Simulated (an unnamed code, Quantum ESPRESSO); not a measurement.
# BeAgF3 (Pm-3m): Raman and infrared activity, part 2 of 3

Aim: Raman and infrared lines of BeAgF3 (Pm-3m).

Quantum ESPRESSO 8.0 development, patched; DFT LDA, scalar-relativistic, plane waves, PseudoDojo norm-conserving pseudopotentials.

So far. Step 2 (A probe with smearing): A gap of 2.2 eV opens on this mesh, so the crystal is taken as an insulator; the start stands at 17 GPa. Step 4 (Ground state): The cell stands at 0.011 GPa, close enough for phonons. The relaxed cell has a = 3.564 Å (conventional setting).

The structure was built from a prototype and need not be the compound's stable phase.

## 5. Linear response at Γ

At q = 0 one unit cell holds all displacements; symmetry groups them into irreducible representations that are solved one by one. The response to a field gives ε∞ and the Born charges, which polar modes need. Third-order response adds the Raman tensors.

The input, ph.in:

```
phonons
&inputph
   prefix = 'x'
   outdir = './tmp'
   fildyn = 'g.dyn'
   tr2_ph = 1.0d-18
   epsil = .true.
   lraman = .true.
   elop = .true.
/
0.000000000000 0.000000000000 0.000000000000
```

Launch:

```bash
$ OMP_NUM_THREADS=1 mpirun -n 4 ph.x -nk 4 -in ph.in > ph.out
```

Log:

```text
[banners, grids, parts of the stress and lines that vanish by symmetry left out]
[banner, memory and clock lines left out]
Program PHONON v.8.0dev

[...]
(   1q-points):
[...]
Exchange-correlation= PW
                           (   1   4   0   0   0   0   0)
[...]
kinetic-energy cut-off    =      88.0000  Ry
     charge density cut-off    =     352.0000  Ry
     convergence threshold     =      1.0E-18
[...]
Exchange-correlation= PW
                           (   1   4   0   0   0   0   0)
[...]
q = (   0.0000000   0.0000000   0.0000000 )
     49 Sym.Ops. (with q -> -q+G )
     G cutoff =  404.3853  (  34049 G-vectors)     FFT grid: ( 45, 45, 45)
     number of k points=    35
[...]
Mode symmetry, O_h (m-3m)  point group:
[...]
Dielectric constant
[...]
End of electric fields calculation
          Dielectric constant in cartesian axis
          (       3.169034827       0.000000000       0.000000000 )
          (       0.000000000       3.169034827       0.000000000 )
          (       0.000000000       0.000000000       3.169034827 )
          Effective charges (d Force / dE) in cartesian axis without acoustic sum rule applied (asr)
           atom    1  Ag    Mean Z*:        1.55189
      Ex  (        1.55189        0.00000        0.00000 )
      Ey  (        0.00000        1.55189        0.00000 )
      Ez  (        0.00000        0.00000        1.55189 )
           atom    2  Be    Mean Z*:        2.32979
      Ex  (        2.32979        0.00000        0.00000 )
      Ey  (        0.00000        2.32979        0.00000 )
      Ez  (        0.00000        0.00000        2.32979 )
           atom    3  F     Mean Z*:       -1.29389
      Ex  (       -1.16245        0.00000        0.00000 )
      Ey  (        0.00000       -1.16245        0.00000 )
      Ez  (        0.00000        0.00000       -1.55676 )
           atom    4  F     Mean Z*:       -1.29389
      Ex  (       -1.16245        0.00000        0.00000 )
      Ey  (        0.00000       -1.55676        0.00000 )
      Ez  (        0.00000        0.00000       -1.16245 )
           atom    5  F     Mean Z*:       -1.29389
      Ex  (       -1.55676        0.00000        0.00000 )
      Ey  (        0.00000       -1.16245        0.00000 )
      Ez  (        0.00000        0.00000       -1.16245 )
          Effective charges Sum: Mean:        0.00001
[...]
Effective charges (d Force / dE) in cartesian axis with asr applied:
           atom    1  Ag    Mean Z*:        1.55189
[...]
atom    2  Be    Mean Z*:        2.32979
[...]
atom    3  F     Mean Z*:       -1.29389
[...]
atom    4  F     Mean Z*:       -1.29389
[...]
atom    5  F     Mean Z*:       -1.29389
[...]
Dielectric constant from finite-differences
          (       3.169017676       0.000000000       0.000000000 )
          (       0.000000000       3.169017676       0.000000000 )
          (       0.000000000       0.000000000       3.169017676 )
[...]
(       0.000000000       0.000000000       0.000000000 )
          (       0.000000000       0.000000000       0.000000000 )
          (       0.000000000      -0.000000000       0.000000000 )
          (       0.000000000       0.000000000       0.000000000 )
          (       0.000000000       0.000000000       0.000000000 )
          (       0.000000000       0.000000000       0.000000000 )
          (       0.000000000      -0.000000000       0.000000000 )
          (      -0.000000000       0.000000000       0.000000000 )
[...]
(       0.000000000       0.000000000       0.000000000 )
          (      -0.000000000       0.000000000       0.000000000 )
          (       0.000000000       0.000000000       0.000000000 )
          (       0.000000000       0.000000000       0.000000000 )
          (       0.000000000       0.000000000       0.000000000 )
[...]
Representation #   1 modes #   1   2   3
[...]
End of self-consistent calculation
     Convergence has been achieved
     Representation #   2 modes #   4   5   6
[...]
End of self-consistent calculation
     Convergence has been achieved
     Representation #   3 modes #   7   8   9
[...]
End of self-consistent calculation
     Convergence has been achieved
     Representation #   4 modes #  10  11  12
[...]
End of self-consistent calculation
     Convergence has been achieved
     Representation #   5 modes #  13  14  15
[...]
End of self-consistent calculation
     Convergence has been achieved
[...]
Dielectric constant in cartesian axis
          (       3.169034827       0.000000000       0.000000000 )
          (       0.000000000       3.169034827       0.000000000 )
          (       0.000000000       0.000000000       3.169034827 )
          Effective charges (d Force / dE) in cartesian axis without acoustic sum rule applied (asr)
           atom    1  Ag    Mean Z*:        1.55189
      Ex  (        1.55189        0.00000        0.00000 )
      Ey  (        0.00000        1.55189        0.00000 )
      Ez  (        0.00000        0.00000        1.55189 )
           atom    2  Be    Mean Z*:        2.32979
      Ex  (        2.32979        0.00000        0.00000 )
      Ey  (        0.00000        2.32979        0.00000 )
      Ez  (        0.00000        0.00000        2.32979 )
           atom    3  F     Mean Z*:       -1.29389
      Ex  (       -1.16245        0.00000        0.00000 )
      Ey  (        0.00000       -1.16245        0.00000 )
      Ez  (        0.00000        0.00000       -1.55676 )
           atom    4  F     Mean Z*:       -1.29389
      Ex  (       -1.16245        0.00000        0.00000 )
      Ey  (        0.00000       -1.55676        0.00000 )
      Ez  (        0.00000        0.00000       -1.16245 )
           atom    5  F     Mean Z*:       -1.29389
      Ex  (       -1.55676        0.00000        0.00000 )
      Ey  (        0.00000       -1.16245        0.00000 )
      Ez  (        0.00000        0.00000       -1.16245 )
          Effective charges Sum: Mean:        0.00001
[...]
Effective charges (d Force / dE) in cartesian axis with asr applied:
           atom    1  Ag    Mean Z*:        1.55189
[...]
atom    2  Be    Mean Z*:        2.32979
[...]
atom    3  F     Mean Z*:       -1.29389
[...]
atom    4  F     Mean Z*:       -1.29389
[...]
atom    5  F     Mean Z*:       -1.29389
[...]
q = (    0.000000000   0.000000000   0.000000000 )
[...]
freq (    1) =      -6.666051 [THz] =    -222.355516 [cm-1]
     freq (    2) =      -6.666051 [THz] =    -222.355516 [cm-1]
     freq (    3) =      -6.666051 [THz] =    -222.355516 [cm-1]
     freq (    4) =       0.023583 [THz] =       0.786650 [cm-1]
     freq (    5) =       0.023583 [THz] =       0.786650 [cm-1]
     freq (    6) =       0.023583 [THz] =       0.786650 [cm-1]
     freq (    7) =       5.464165 [THz] =     182.264919 [cm-1]
     freq (    8) =       5.464165 [THz] =     182.264919 [cm-1]
     freq (    9) =       5.464165 [THz] =     182.264919 [cm-1]
     freq (   10) =       7.608989 [THz] =     253.808559 [cm-1]
     freq (   11) =       7.608989 [THz] =     253.808559 [cm-1]
     freq (   12) =       7.608989 [THz] =     253.808559 [cm-1]
     freq (   13) =      12.698440 [THz] =     423.574376 [cm-1]
     freq (   14) =      12.698440 [THz] =     423.574376 [cm-1]
     freq (   15) =      12.698440 [THz] =     423.574376 [cm-1]
[...]
Mode symmetry, O_h (m-3m)  point group:
     freq (   1-   3) =       -222.4  [cm-1]   --> T_1u G_15  G_4- I
     freq (   4-   6) =          0.8  [cm-1]   --> T_1u G_15  G_4- I
     freq (   7-   9) =        182.3  [cm-1]   --> T_1u G_15  G_4- I
     freq (  10-  12) =        253.8  [cm-1]   --> T_2u G_25  G_5-
     freq (  13-  15) =        423.6  [cm-1]   --> T_1u G_15  G_4- I
```

Read from the output:

| Quantity | Value |
| --- | --- |
| miss of the charge sum rule | 2.00e-5 e |
| largest acoustic frequency at the zone centre before the sum rule | 0.79 cm⁻¹ |
| highest optical zone-centre mode (no LO-TO term) | 423.6 cm⁻¹ |
| lowest optical zone-centre mode | -222.4 cm⁻¹ |
| mean high-frequency dielectric constant | 3.169 |
| largest Born charge in size (third of the trace) | 2.330 e |

Born charge (rows field, columns displacement), before the sum rule (e), principal values of the symmetric part by kind of site:

| atom | atoms with these values | low | middle | high | mean |
| --- | --- | --- | --- | --- | --- |
| Ag1 | 1 | 1.55 | 1.55 | 1.55 | 1.55 |
| Be2 | 1 | 2.33 | 2.33 | 2.33 | 2.33 |
| F3 | 3 | -1.56 | -1.16 | -1.16 | -1.29 |

In full for Be2:

```
2.33 0.00 0.00
0.00 2.33 0.00
0.00 0.00 2.33
```

High-frequency dielectric tensor:

```
3.17 0.00 0.00
0.00 3.17 0.00
0.00 0.00 3.17
```

The acoustic modes at Γ come out as far as 0.8 cm⁻¹ from zero, where they should vanish, a small numerical error; the Born charges miss their sum rule by 2.0e-5 e, which is good. The lowest optical mode is imaginary, 222i cm⁻¹, an instability at this level and on this k mesh.

## 6. Zone-centre analysis

A rigid shift of the crystal must cost nothing, but grids and finite bases break this; the acoustic sum rule is imposed before the matrix is diagonalised again. With Born charges the intensities follow; a static dielectric tensor has no meaning with imaginary modes.

The input, dynmat.in:

```
&input
   fildyn = 'g.dyn'
   asr = 'simple'
   fileig = 'dynmat.eig'
   lperm = .true.
/
```

Launch:

```bash
$ dynmat.x -in dynmat.in > dynmat.out
```

Log:

```text
[banner, memory and clock lines left out]
Program DYNMAT v.8.0dev

     Reading Dynamical Matrix from file g.dyn
     ...Force constants read
     ...epsilon and Z* read
     ...Raman cross sections read
     A direction for q was not specified:TO-LO splitting will be absent

     Polarizability (A^3 units)
     multiply by 0.580379 for Clausius-Mossotti correction (not under assume_isolated = 'mt')
         7.812296    0.000000    0.000000
         0.000000    7.812296    0.000000
         0.000000    0.000000    7.812296

     IR activities are in (D/A)^2/amu units

# mode   [cm-1]    [THz]      IR
    1   -222.37   -6.6666   19.0537
    2   -222.37   -6.6666   19.0537
    3   -222.37   -6.6666   19.0537
    4      0.00    0.0000    0.0000
    5      0.00    0.0000    0.0000
    6      0.00    0.0000    0.0000
    7    182.26    5.4640    0.1167
    8    182.26    5.4640    0.1167
    9    182.26    5.4640    0.1167
   10    253.81    7.6090    0.0000
   11    253.81    7.6090    0.0000
   12    253.81    7.6090    0.0000
   13    423.57   12.6984    1.4651
   14    423.57   12.6984    1.4651
   15    423.57   12.6984    1.4651

Electronic dielectric permittivity tensor (relative, adimensional)
         3.169035    0.000000    0.000000
         0.000000    3.169035    0.000000
         0.000000    0.000000    3.169035

 ... with zone-center polar mode contributions
         3.719438    0.000000   -0.000000
        -0.000000    3.719438    0.000000
        -0.000000    0.000000    3.719438

[end of the log left out, with the tail of the file of modes that dynmat.x writes under the same name]
```

Unit eigenvectors of the mass-weighted matrix after the sum rule; no LO-TO term. Modes at Γ, with each element's share of the kinetic energy (negative means imaginary):

| mode | frequency (cm⁻¹) | Ag % | Be % | F % |
| --- | --- | --- | --- | --- |
| 1 | -222.4 | 1 | 66 | 33 |
| 2 | -222.4 | 1 | 66 | 33 |
| 3 | -222.4 | 1 | 66 | 33 |
| 4 | 0.0 | 62 | 5 | 33 |
| 5 | 0.0 | 62 | 5 | 33 |
| 6 | 0.0 | 62 | 5 | 33 |
| 7 | 182.3 | 37 | 21 | 42 |
| 8 | 182.3 | 37 | 21 | 42 |
| 9 | 182.3 | 37 | 21 | 42 |
| 10 | 253.8 | 0 | 0 | 100 |
| 11 | 253.8 | 0 | 0 | 100 |
| 12 | 253.8 | 0 | 0 | 100 |
| 13 | 423.6 | 0 | 8 | 92 |
| 14 | 423.6 | 0 | 8 | 92 |
| 15 | 423.6 | 0 | 8 | 92 |

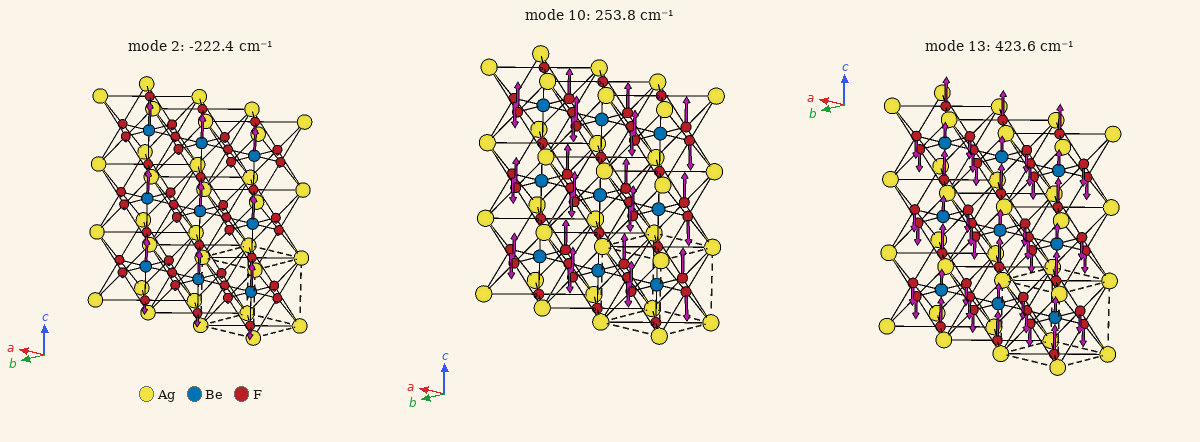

Displacement patterns of modes 2, 10 and 13 at Γ; arrows are exaggerated. 3×1×3 cells are drawn. Some periodic images of atoms are drawn too.

Degenerate modes summed, no LO-TO term; imaginary modes left out. Lines of the infrared spectrum (strongest = 100):

| position (cm⁻¹) | lines merged | IR intensity, relative |
| --- | --- | --- |
| 182 | 3 | 8.0 |
| 254 | 3 | 0.0 |
| 424 | 3 | 100 |

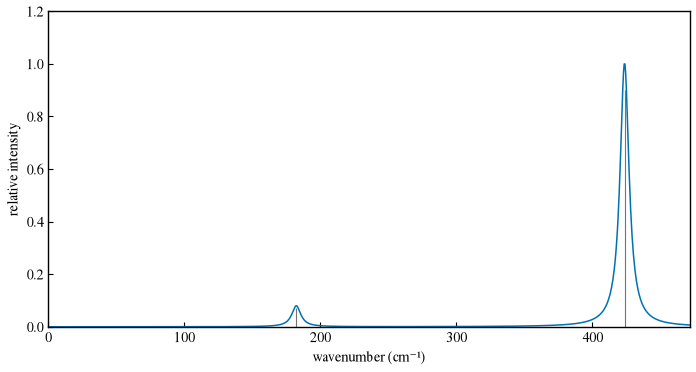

The infrared spectrum, broadened with Lorentzians of width 8 cm⁻¹; bars mark the lines.

The rule moves no optical mode by more than 0.1 cm⁻¹.

## 7. Sum rules set otherwise: a sum rule for molecules or wires on a crystal

This rule also removes rotations, which suits wires and not a crystal; it is tried to see the harm.

The input, dynmat.in:

```
&input
   fildyn = 'g.dyn'
   asr = 'one-dim'
   fileig = 'dynmat.eig'
   lperm = .true.
/
```

Launch:

```bash
$ dynmat.x -in dynmat.in > dynmat.out
```

Log:

```text
[banner, memory and clock lines left out]
Program DYNMAT v.8.0dev

     Reading Dynamical Matrix from file g.dyn
     ...Force constants read
     ...epsilon and Z* read
     ...Raman cross sections read
asr rotation axis in 1D system=    3
     Acoustic Sum Rule: || Z*(ASR) - Z*(orig)|| =    1.079467E-05
     Acoustic Sum Rule: ||dyn(ASR) - dyn(orig)||=    1.276432E-01
     Message from routine dynmat:
     WARNING: the charges keep any dipole. Ignore the strengths of the modes set to zero; with q typed a rigid rotation may get a frequency
     A direction for q was not specified:TO-LO splitting will be absent

     Polarizability (A^3 units)
     multiply by 0.580379 for Clausius-Mossotti correction (not under assume_isolated = 'mt')
         7.812296    0.000000    0.000000
         0.000000    7.812296    0.000000
         0.000000    0.000000    7.812296

     IR activities are in (D/A)^2/amu units

# mode   [cm-1]    [THz]      IR
    1   -222.36   -6.6661   19.0537
    2   -222.36   -6.6661   19.0537
    3   -219.84   -6.5906   19.3334
    4     -0.00   -0.0000    0.0002
    5      0.00    0.0000    0.0159
    6      0.00    0.0000    0.0005
    7      0.00    0.0000    0.0854
    8    182.26    5.4640    0.1167
    9    182.26    5.4640    0.1167
   10    222.57    6.6726    0.0992
   11    253.81    7.6090    0.0000
   12    253.81    7.6090    0.0000
   13    392.61   11.7702    1.1009
   14    423.57   12.6984    1.4652
   15    423.57   12.6984    1.4652

Electronic dielectric permittivity tensor (relative, adimensional)
         3.169035    0.000000    0.000000
         0.000000    3.169035    0.000000
         0.000000    0.000000    3.169035

 ... with zone-center polar mode contributions
         3.659676    0.059685   -0.000000
         0.059685    3.659676    0.000000
        -0.000000    0.000000    3.719361

[end of the log left out, with the tail of the file of modes that dynmat.x writes under the same name]
```

The program raised no error, yet the settings are not those of a careful run.

The fault: a sum rule for molecules or wires on a crystal; 1 optical mode is projected out to zero frequency, as if it were a rotation.

For a crystal the rule has to be 'simple' or 'crystal'.

Zone-centre frequencies as printed; negative means imaginary. Modes:

| mode | frequency (cm⁻¹) |
| --- | --- |
| 1 | -222.4 |
| 2 | -222.4 |
| 3 | -219.8 |
| 4 | 0 |
| 5 | 0 |
| 6 | 0 |
| 7 | 0 |
| 8 | 182.3 |
| 9 | 182.3 |
| 10 | 222.6 |
| 11 | 253.8 |
| 12 | 253.8 |
| 13 | 392.6 |
| 14 | 423.6 |
| 15 | 423.6 |

## 8. The LO-TO splitting (1 0 0)

A longitudinal polar mode sets up a macroscopic field that stiffens it; the term hangs on the direction from which q goes to zero.

The input, dynmat.in:

```
&input
   fildyn = 'g.dyn'
   asr = 'simple'
   fileig = 'dynmat.eig'
   q(1) = 1.0
   q(2) = 0.0
   q(3) = 0.0
/
```

Launch:

```bash
$ dynmat.x -in dynmat.in > dynmat.out
```

Log:

```text
[banner, memory and clock lines left out]
Program DYNMAT v.8.0dev

     Reading Dynamical Matrix from file g.dyn
     ...Force constants read
     ...epsilon and Z* read
     ...Raman cross sections read

     Polarizability (A^3 units)
     multiply by 0.580379 for Clausius-Mossotti correction (not under assume_isolated = 'mt')
         7.812296    0.000000    0.000000
         0.000000    7.812296    0.000000
         0.000000    0.000000    7.812296

     IR activities are in (D/A)^2/amu units

# mode   [cm-1]    [THz]      IR
    1   -222.37   -6.6666   19.0537
    2   -222.37   -6.6666   19.0537
    3     -0.00   -0.0000    0.0000
    4     -0.00   -0.0000    0.0000
    5      0.00    0.0000    0.0000
    6    180.19    5.4018    0.0216
    7    182.26    5.4640    0.1167
    8    182.26    5.4640    0.1167
    9    253.81    7.6090    0.0000
   10    253.81    7.6090    0.0000
   11    253.81    7.6090    0.0000
   12    371.61   11.1406    3.2064
   13    423.57   12.6984    1.4651
   14    423.57   12.6984    1.4651
   15    547.24   16.4057   17.4075

[end of the log left out, with the tail of the file of modes that dynmat.x writes under the same name]
```

Numbers from this step:

```yaml
highest_mode_moved_by_the_lo_to_term: 547.2 cm⁻¹
```

Zone-centre frequencies as printed; negative means imaginary. Modes:

| mode | frequency (cm⁻¹) |
| --- | --- |
| 1 | -222.4 |
| 2 | -222.4 |
| 3 | 0 |
| 4 | 0 |
| 5 | 0 |
| 6 | 180.2 |
| 7 | 182.3 |
| 8 | 182.3 |
| 9 | 253.8 |
| 10 | 253.8 |
| 11 | 253.8 |
| 12 | 371.6 |
| 13 | 423.6 |
| 14 | 423.6 |
| 15 | 547.2 |

The field moves 3 modes; the highest of them now lies at 547 cm⁻¹, where the highest that moved away lay at 424.

(Part 2 of 3 ends here.)

[Host names and launcher messages were left out of these logs when they were recorded.]

[Logs are printed without paths, hosts, clocks, repeated set-up lines and the standing remarks that a program may print on its own settings, such as how far it seeks lower states.]

[Hosts, paths, dates, database ids (printed as entryN), source tags and the programs' standing remarks are cut or masked in the printed files.]
